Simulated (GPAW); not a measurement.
# Bands of SnCl₂ along high-symmetry lines

A single layer of SnCl₂ with a hexagonal cell, 3.0 Å from its lowest to its highest nuclei, a = 4.113 Å in the plane. These bands were computed with LDA in GPAW (a plane-wave cutoff of 450 eV). Dots are the computed points. Zero is the top of the valence band.

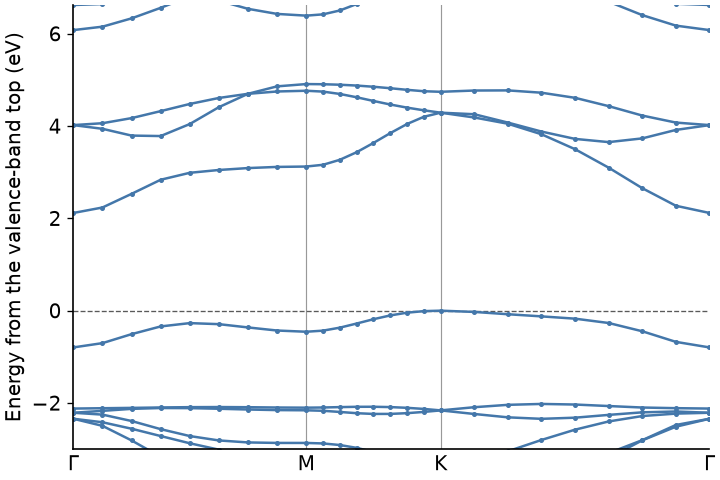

Along this path the valence-band top lies at K and the conduction-band bottom at Γ. That makes an indirect gap of 2.12 eV. Vertical transitions start at 2.91 eV, at Γ. The uppermost valence band stands alone and spans 0.8 eV. Gaps from LDA tend to fall short of measured ones, often by a third or more. Spin–orbit coupling is left out.

| point | highest filled (eV) | lowest empty (eV) | difference (eV) |
| --- | --- | --- | --- |
| Γ | −0.80 | 2.12 | 2.91 |
| M | −0.46 | 3.12 | 3.58 |
| K | 0.00 | 4.29 | 4.29 |

Wall times in the study that this comes from, which may hold more runs than are used here (GPAW, LDA, SnCl2, 3 atoms, cutoff 450 eV), all on 4 MPI ranks of Arm Neoverse V1, shared host:

| run | k-mesh | wall time |
| --- | --- | --- |
| SCF | 9×9×1 | 8.2 s |
| bands | – | 17 s |

Each time is that of one step. Some steps read the files of earlier runs, which need not all be listed here.
